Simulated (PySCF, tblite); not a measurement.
# C₄H₁₃GeNSi: geometry, infrared bands and NMR shifts

What infrared bands and NMR shifts should C₄H₁₃GeNSi (`C=N[Si@@H]([GeH3])CCC`) show?

Computed with tblite 0.8.0 and PySCF 2.14.0, with density-fitted response routines of our own, on a single molecule in the gas phase. Atoms are numbered from 0 throughout.

## (1) The molecule as given

20 atoms, charge 0, multiplicity 1; geometry from: force field or distance geometry start.

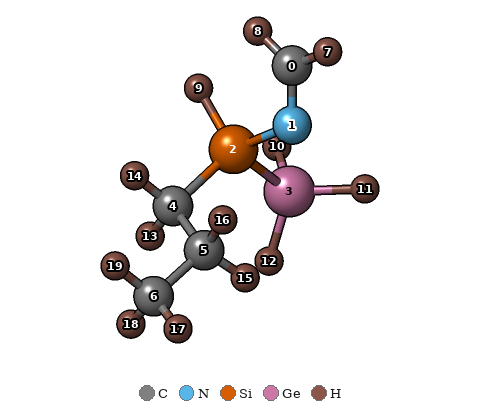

As it starts; carbon grey, nitrogen blue, silicon orange, germanium pink, hydrogen brown, atoms numbered; sticks join atoms by distance.

## (2) Geometry optimisation with GFN2-xTB

What the job is given:

```
{"job": {"kind": "relax", "xc": "GFN2-xTB", "basis": "xTB"}, "charge": 0, "multiplicity": 1}
C     -1.768100     2.518200    -0.188000
N     -1.225400     1.493900    -0.715800
Si    -1.121100     0.002700     0.266300
Ge    -2.205200    -1.671200    -0.867800
C      0.648500    -0.364300     0.668000
C      1.578400     0.029000    -0.470200
C      3.023400    -0.279300    -0.118200
H     -1.814700     3.418600    -0.790900
H     -2.168900     2.455400     0.824400
H     -1.842400     0.294600     1.541700
H     -3.448600    -2.140800    -0.021000
H     -2.820500    -1.171200    -2.206500
H     -1.348300    -2.914300    -1.133400
H      0.755000    -1.452900     0.896300
H      0.905600     0.216200     1.573400
H      1.272600    -0.490900    -1.397100
H      1.522600     1.124400    -0.626600
H      3.655900    -0.034800    -0.972200
H      3.091400    -1.351200     0.131800
H      3.304500     0.328600     0.783300
```

Run with:

```console
OMP_NUM_THREADS=1 python probes_run.py task.json out
```

The driver reads the jobs from task.json and runs them one after another.

Output:

```text
step      E/eV     max force
  0    -591.34674    1.685
  1    -591.47221    1.468
  2    -591.54099    0.825
  3    -591.57990    0.661
  4    -591.61712    0.335
  5    -591.63034    0.300
  6    -591.65123    0.424
  7    -591.66529    0.433
  8    -591.68654    0.360
  9    -591.70242    0.306
 10    -591.71529    0.243
 11    -591.72334    0.246
 12    -591.73007    0.229
 13    -591.73683    0.173
 14    -591.74249    0.160
 15    -591.74687    0.151
 16    -591.75066    0.146
 17    -591.75439    0.165
 18    -591.75797    0.149
 19    -591.76129    0.150
 20    -591.76438    0.117
 21    -591.76739    0.139
 22    -591.77028    0.177
 23    -591.77260    0.147
 24    -591.77416    0.086
 25    -591.77531    0.067
 26    -591.77638    0.093
 27    -591.77755    0.110
 28    -591.77879    0.090
 29    -591.77994    0.084
 30    -591.78092    0.074
 31    -591.78185    0.083
 32    -591.78298    0.082
 33    -591.78446    0.098
 34    -591.78615    0.118
 35    -591.78774    0.095
 36    -591.78910    0.086
 37    -591.79030    0.092
 38    -591.79145    0.093
 39    -591.79252    0.071
 40    -591.79340    0.059
 41    -591.79423    0.075
 42    -591.79514    0.087
 43    -591.79617    0.086
 44    -591.79713    0.140
 45    -591.79788    0.071
 46    -591.79844    0.068
 47    -591.79903    0.070
 48    -591.79976    0.089
 49    -591.80073    0.079
 50    -591.80157    0.065
 51    -591.80215    0.061
 52    -591.80251    0.050
 53    -591.80279    0.052
 54    -591.80303    0.033
 55    -591.80321    0.030
 56    -591.80339    0.031
 57    -591.80360    0.041
 58    -591.80385    0.042
 59    -591.80405    0.026
 60    -591.80417    0.027
 61    -591.80428    0.032
 62    -591.80443    0.039
 63    -591.80466    0.050
 64    -591.80495    0.049
 65    -591.80525    0.046
 66    -591.80553    0.054
 67    -591.80583    0.055
 68    -591.80617    0.052
 69    -591.80653    0.047
 70    -591.80690    0.054
 71    -591.80731    0.047
 72    -591.80777    0.066
 73    -591.80822    0.066
 74    -591.80856    0.038
 75    -591.80880    0.037
 76    -591.80907    0.046
 77    -591.80952    0.081
 78    -591.81022    0.103
 79    -591.81109    0.088
 80    -591.81185    0.070
 81    -591.81250    0.065
 82    -591.81319    0.073
 83    -591.81394    0.086
 84    -591.81457    0.067
 85    -591.81498    0.050
 86    -591.81529    0.038
 87    -591.81555    0.045
 88    -591.81577    0.036
 89    -591.81596    0.027
 90    -591.81609    0.030
 91    -591.81622    0.028
 92    -591.81639    0.035
 93    -591.81657    0.034
 94    -591.81678    0.030
 95    -591.81697    0.028
 96    -591.81713    0.035
 97    -591.81729    0.031
 98    -591.81742    0.025
 99    -591.81752    0.028
100    -591.81763    0.029
101    -591.81776    0.033
102    -591.81789    0.029
103    -591.81799    0.020
104    -591.81807    0.016
105    -591.81815    0.021
106    -591.81824    0.025
107    -591.81834    0.020
108    -591.81844    0.022
109    -591.81853    0.021
110    -591.81863    0.026
111    -591.81871    0.022
112    -591.81879    0.021
113    -591.81886    0.019
114    -591.81893    0.023
115    -591.81899    0.021
116    -591.81902    0.011
117    -591.81903    0.009
```

Relaxation path: (not every step is listed)

```
step  energy from step 0 (eV)  largest force (eV/Å)
   0                   0.0000                1.6850
   1                  -0.1255                1.4676
   2                  -0.1943                0.8252
   3                  -0.2332                0.6614
   4                  -0.2704                0.3349
   5                  -0.2836                0.3004
   6                  -0.3045                0.4244
   7                  -0.3186                0.4335
   8                  -0.3398                0.3599
  18                  -0.4112                0.1490
  28                  -0.4321                0.0902
  38                  -0.4447                0.0935
  48                  -0.4530                0.0887
  58                  -0.4571                0.0417
  68                  -0.4594                0.0520
  78                  -0.4635                0.1032
  88                  -0.4690                0.0363
  98                  -0.4707                0.0249
 108                  -0.4717                0.0217
 112                  -0.4721                0.0213
 113                  -0.4721                0.0194
 114                  -0.4722                0.0233
 115                  -0.4723                0.0209
 116                  -0.4723                0.0110
 117                  -0.4723                0.0090
```

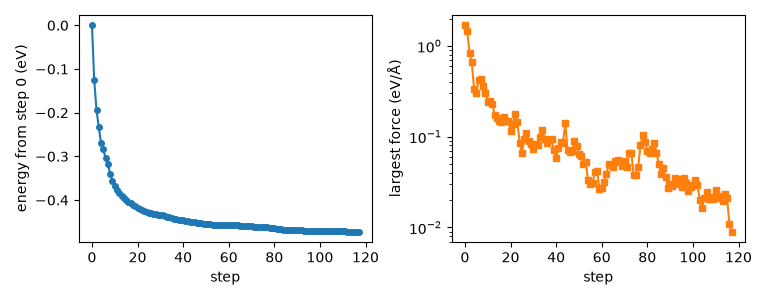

Energy and force, step by step.

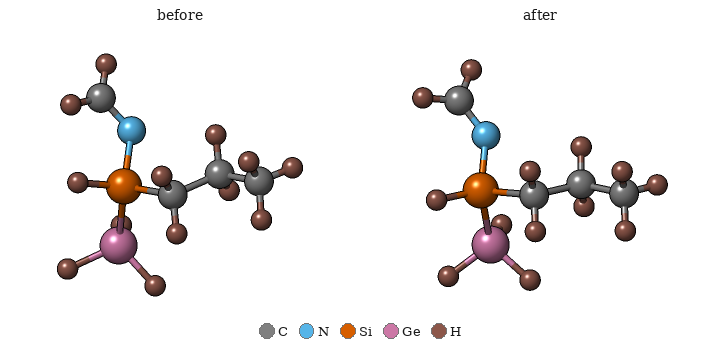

Before and after, at one scale.

Distances of close pairs at the start and the end, largest changes first:

```
   bond  before (Å)  after (Å)  change (Å)
Ge3–H10       1.576      1.503      -0.073
 N1–Si2       1.789      1.718      -0.070
Ge3–H11       1.556      1.499      -0.057
 Si2–C4       1.851      1.902      +0.051
Si2–Ge3       2.294      2.338      +0.044
 C6–H19       1.123      1.088      -0.035
Ge3–H12       1.533      1.502      -0.031
 C4–H13       1.117      1.092      -0.025
```

The final coordinates are the input of the step that follows.

## (3) Harmonic vibrations with GFN2-xTB

What the job is given:

```
{"job": {"kind": "ir", "xc": "GFN2-xTB", "basis": "xTB"}, "charge": 0, "multiplicity": 1}
C     -1.936989     2.619417    -0.140244
N     -1.301665     1.556007    -0.298329
Si    -1.186387     0.077037     0.568436
Ge    -1.980293    -1.520364    -0.942566
C      0.674751    -0.205507     0.841788
C      1.472426    -0.091163    -0.451450
C      2.935199    -0.471024    -0.255277
H     -1.850961     3.406394    -0.885665
H     -2.590719     2.833846     0.708914
H     -1.889348    -0.010325     1.863071
H     -3.207751    -2.261490    -0.491583
H     -2.356780    -1.056036    -2.317501
H     -1.011255    -2.636856    -1.208973
H      0.808622    -1.207193     1.256331
H      1.072212     0.494518     1.577319
H      1.029429    -0.747805    -1.207837
H      1.407469     0.931890    -0.825253
H      3.487665    -0.368515    -1.186654
H      3.020060    -1.502582     0.081363
H      3.399166     0.170429     0.491681
```

Output:

```text
mode    cm-1     km/mol
  1      23.6      0.14
  2      58.9      0.19
  3      63.4      0.96
  4      76.7      0.74
  5     100.6      0.42
  6     140.7      3.88
  7     173.6     16.50
  8     218.3      2.65
  9     233.9      0.28
 10     272.3     10.93
 11     350.0     47.66
 12     365.4     12.82
 13     375.7     25.21
 14     411.6     11.29
 15     499.1     18.20
 16     607.6    118.17
 17     633.8    268.49
 18     720.6     24.30
 19     742.6    246.92
 20     801.2     99.57
 21     821.9    360.87
 22     845.6     41.65
 23     890.4    122.96
 24     898.5    147.66
 25     953.2      1.92
 26     989.2     10.43
 27    1010.0     16.17
 28    1078.4      6.50
 29    1117.0     19.79
 30    1139.6     13.94
 31    1225.2      0.39
 32    1241.7      3.22
 33    1282.0      0.11
 34    1349.1      2.69
 35    1414.7      0.82
 36    1449.1      1.55
 37    1483.3      0.50
 38    1488.9      0.16
 39    1504.3      2.93
 40    1507.1      1.19
 41    1742.1     57.21
 42    1923.5    243.42
 43    2009.6    510.56
 44    2025.5    471.78
 45    2124.9    437.17
 46    2884.8     88.14
 47    2930.9     43.87
 48    2959.0     45.73
 49    2973.2     38.85
 50    2982.7     36.73
 51    2988.8     22.64
 52    3023.8     55.03
 53    3027.4     50.39
 54    3033.8     35.54
```

The strongest bands and the atoms that carry them (share of the mass-weighted mode):

```
cm⁻¹  km/mol                         atoms
 634   268.5                       H9 82 %
 743   246.9   C4 20 %, H14 18 %, Si2 17 %
 822   360.9  H11 23 %, H10 21 %, H12 21 %
 898   147.7  H10 49 %, H12 33 %, H11 16 %
1924   243.4  H10 39 %, H12 36 %, H11 24 %
2010   510.6            H10 53 %, H12 44 %
2026   471.8            H11 73 %, H12 18 %
2125   437.2                       H9 96 %
```

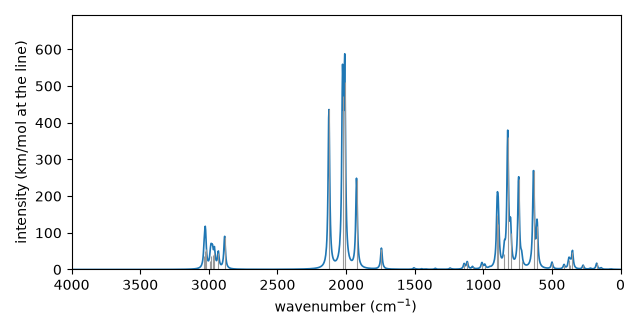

The infrared spectrum from these modes, unscaled. Lines are broadened to a width of 14 cm⁻¹ (Lorentzian).

## (4) Shielding tensors: PBE0/pcSseg-1

Settings changed since step 3:

```diff
@@ -1,2 +1,2 @@
-{"job": {"kind": "ir", "xc": "GFN2-xTB", "basis": "xTB"}, "charge": 0, "multiplicity": 1}
+{"job": {"kind": "nmr", "xc": "PBE0", "basis": "pcSseg-1"}, "charge": 0, "multiplicity": 1}
 C     -1.936989     2.619417    -0.140244
```

With the program's defaults for keys left out, this is: GIAO PBE0/pcSseg-1 NMR shielding, non-relativistic, gas phase.

Output:

```text
coarse grid: 71808 points
cycle   1  E = -2580.4864596527  dE = -1.496e-01  |g| = 9.538e-01  |ddm| = 3.998e+00
cycle   2  E = -2580.3908119778  dE =  9.565e-02  |g| = 1.105e+00  |ddm| = 1.362e+00
cycle   3  E = -2580.5687603549  dE = -1.779e-01  |g| = 2.580e-01  |ddm| = 1.019e+00
cycle   4  E = -2580.5823285143  dE = -1.357e-02  |g| = 7.582e-02  |ddm| = 2.302e-01
cycle   5  E = -2580.5833437720  dE = -1.015e-03  |g| = 1.051e-02  |ddm| = 6.488e-02
cycle   6  E = -2580.5833719280  dE = -2.816e-05  |g| = 3.390e-03  |ddm| = 1.385e-02
cycle   7  E = -2580.5833743987  dE = -2.471e-06  |g| = 7.821e-04  |ddm| = 3.260e-03
final grid: 150624 points
cycle   8  E = -2580.5834105112  dE = -1.330e-08  |g| = 9.907e-04  |ddm| = 3.119e-03
cycle   9  E = -2580.5834102957  dE =  2.154e-07  |g| = 1.435e-03  |ddm| = 2.039e-03
cycle  10  E = -2580.5834107241  dE = -4.283e-07  |g| = 2.032e-04  |ddm| = 1.159e-03
cycle  11  E = -2580.5834107330  dE = -8.902e-09  |g| = 3.415e-05  |ddm| = 1.832e-04
cycle  12  E = -2580.5834107332  dE = -2.387e-10  |g| = 4.513e-06  |ddm| = 3.613e-05
converged SCF energy = -2580.5834107332

GIAO shielding tensors (ppm)
atom      isotropic    diamagn.    paramagn.     s11        s22        s33       span
  0 C       14.997     250.531    -235.534    -78.285     -3.415    126.691    204.977
  1 N     -155.776     332.861    -488.636   -565.070   -192.597    290.340    855.410
  2 Si     373.806     881.976    -508.170    343.375    355.156    422.888     79.512
  3 Ge    1708.853    2758.049   -1049.196   1656.913   1709.957   1759.690    102.776
  4 C      164.552     255.638     -91.086    151.805    163.133    178.717     26.912
  5 C      164.141     249.163     -85.022    156.601    165.488    170.334     13.733
  6 C      165.935     245.219     -79.284    151.802    158.260    187.741     35.939
  7 H       23.110      28.968      -5.858     21.640     22.285     25.405      3.765
  8 H       22.989      28.248      -5.260     20.662     22.124     26.180      5.518
  9 H       26.173      29.516      -3.343     22.718     24.251     31.550      8.832
 10 H       28.692      29.542      -0.850     22.240     22.647     41.189     18.950
 11 H       28.680      30.030      -1.350     22.181     23.049     40.809     18.628
 12 H       28.602      30.830      -2.228     21.559     24.564     39.683     18.123
 13 H       31.191      33.869      -2.678     27.915     29.892     35.766      7.851
 14 H       30.629      33.410      -2.781     26.151     29.354     36.380     10.229
 15 H       30.041      33.809      -3.768     23.571     30.928     35.623     12.052
 16 H       29.882      33.166      -3.284     23.774     30.380     35.493     11.718
 17 H       30.282      27.951       2.331     25.460     27.488     37.898     12.438
 18 H       30.736      29.284       1.452     26.673     29.207     36.328      9.654
 19 H       30.736      28.964       1.772     26.631     28.687     36.890     10.259
```

Wall time 99 s (1 thread of Arm Neoverse N1, shared host); peak memory 0.93 GiB.

The references, computed at this level on geometries of the same kind, shield at (ppm): ¹H TMS 31.72, ¹³C TMS 186.9, ²⁹Si TMS 349.2, ¹⁵N NH3 267.7, ⁷³Ge GeMe4 1331. Their shielding less the atom's gives the shift. The references are single molecules in the gas phase, so shifts against H2O, NH3, PH3, H3PO4 or CFCl3 are not on the usual liquid scales and can be off by tens of ppm. Atoms listed in one row are averaged.

```
        atoms                               environment  σ (ppm)  δ (ppm)
           C0                                C=N carbon     15.0    171.9
           C5                                   sp3 CH2    164.1     22.8
           C4                      sp3 CH2 bonded to Si    164.6     22.4
           C6                             methyl carbon    165.9     21.0
           H8                  hydrogen on a C=N carbon    22.99     8.73
           H7                  hydrogen on a C=N carbon    23.11     8.61
           H9  hydrogen on a silicon bonded to C, Ge, N    26.17     5.54
H10, H11, H12      hydrogen on a germanium bonded to Si    28.66     3.06
          H16                    hydrogen on an sp3 CH2    29.88     1.83
          H15                    hydrogen on an sp3 CH2    30.04     1.68
H17, H18, H19               hydrogen on a methyl carbon    30.58     1.13
          H14       hydrogen on an sp3 CH2 bonded to Si    30.63     1.09
          H13       hydrogen on an sp3 CH2 bonded to Si    31.19     0.53
           N1                            imine nitrogen   -155.8    423.5
          Si2             silicon bonded to C, Ge, N, H    373.8    -24.6
          Ge3               germanium bonded to Si, 3 H     1709     -378
```

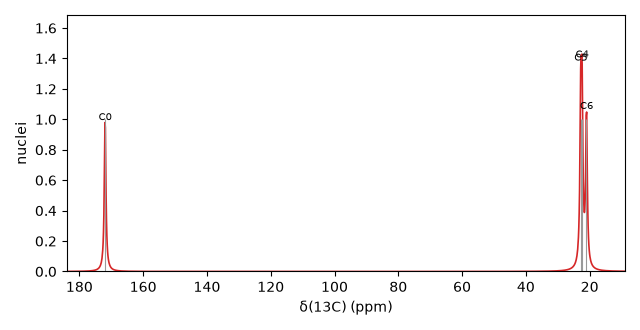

¹³C lines at the computed shifts, without couplings. Lines are broadened to a width of 0.60 ppm (Lorentzian).

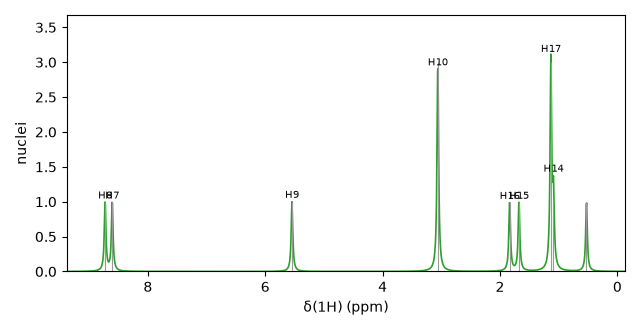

¹H lines at the computed shifts, without couplings. Lines are broadened to a width of 0.03 ppm (Lorentzian).

Charges from the same density, by scheme (e):

```
atoms  Mulliken    IAO  Hirshfeld  ESP fit
   C0      0.05  -0.08       0.03     0.32
   N1     -0.57  -0.52      -0.22    -0.63
  Si2      0.84   0.78       0.31     0.71
  Ge3     -0.22   0.15       0.18    -0.10
   C4     -0.54  -0.53      -0.16    -0.52
   C5     -0.31  -0.24      -0.07     0.44
   C6     -0.25  -0.41      -0.12    -0.35
```

Mulliken charges:

C0 0.05; N1 -0.57; Si2 0.84; Ge3 -0.22; C4 -0.54; C5 -0.31; C6 -0.25; H7 0.12; H8 0.09; H9 -0.09; H10 0.00; H11 0.01; H12 -0.01; H13 0.14; H14 0.14; H15 0.14; H16 0.13; H17 0.11; H18 0.11; H19 0.11

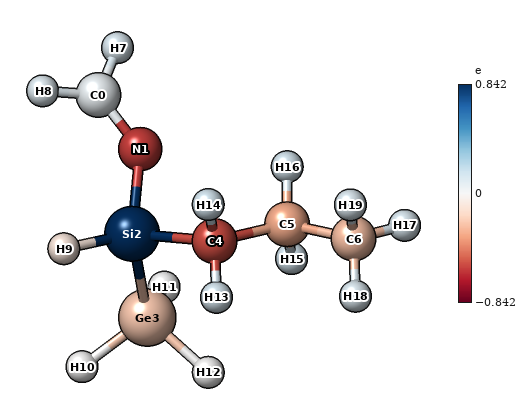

Mulliken charges, as colours on the atoms.

Mayer bond orders: C0–N1 1.97, N1–Si2 0.92, Si2–Ge3 0.87, Si2–C4 0.91, C4–C5 1.03, C5–C6 1.07.

The fields below are evaluated on a grid from the run's orbitals.

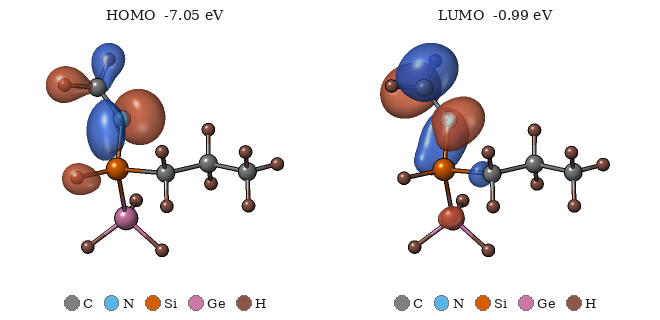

PBE0/pcSseg-1 orbitals near the gap, drawn at the value that encloses 70 % of each; the two colours are the two signs.

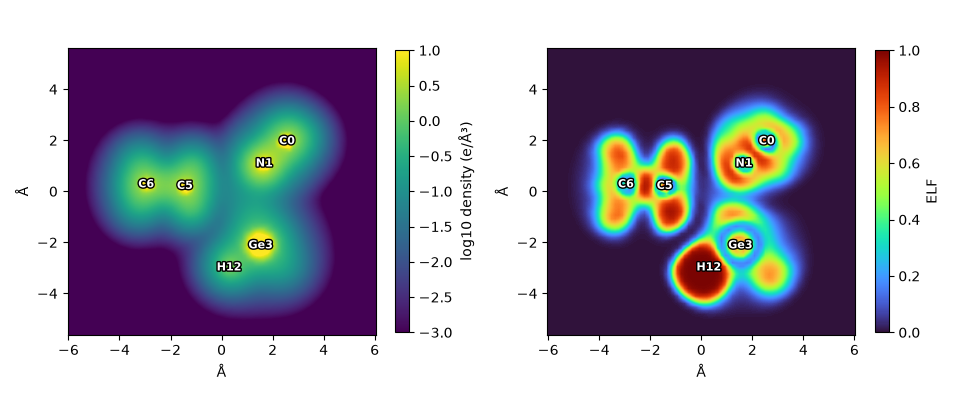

Density (left) and ELF (right) in a plane through or near 6 of the atoms.

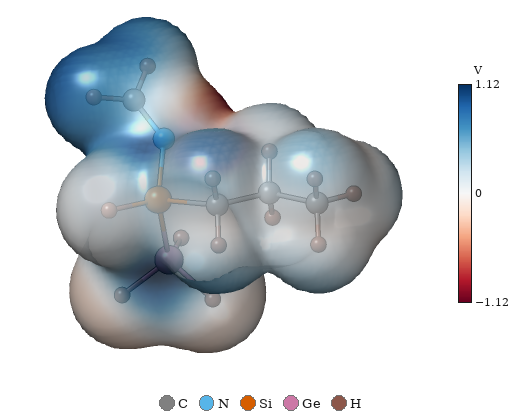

The potential that a unit positive charge feels on the 0.002 e/bohr³ surface, from -1.12 V near N1 to 0.95 V near H8.

## (5) Summary of results

```
                                                              quantity                                                     value
                             strongest single infrared mode (GFN2-xTB)                                     2010 cm⁻¹, 511 km/mol
                                          zero-point energy (GFN2-xTB)                                             96.1 kcal/mol
                                ¹³C shifts against TMS (PBE0/pcSseg-1)                               171.9, 22.8, 22.4, 21.0 ppm
¹H shifts against TMS (PBE0/pcSseg-1, means over atoms taken as alike)  8.73, 8.61, 5.54, 3.06, 1.83, 1.68, 1.13, 1.09, 0.53 ppm
                                ¹⁵N shifts against NH3 (PBE0/pcSseg-1)                                                 423.5 ppm
                               ²⁹Si shifts against TMS (PBE0/pcSseg-1)                                                 -24.6 ppm
                             ⁷³Ge shifts against GeMe4 (PBE0/pcSseg-1)                                                  -378 ppm
                                 surface potential, least and greatest                                        -1.12 V and 0.95 V
```

**Reading.** Over 117 steps the energy fell by 0.472 eV; of the close pairs, Ge3–H10 changed most, 1.576 to 1.503 Å. All 54 modes are real, so the xTB geometry is a minimum. The strongest single mode, at 2010 cm⁻¹, moves mainly H10 and H12. Unscaled tight-binding wavenumbers are off by several per cent, some by more. Its intensities can rank the bands wrongly. At PBE0/pcSseg-1: The largest span, 855 ppm, is at N1, where the paramagnetic term is -489 ppm. By nearest atom (PBE0/pcSseg-1), the HOMO sits on N1 61 %; H8, H9 about 10 % each and the LUMO on C0 34 %; N1 29 %. Spin-orbit coupling is left out, which matters for shieldings and couplings at and beside the heavy atoms.
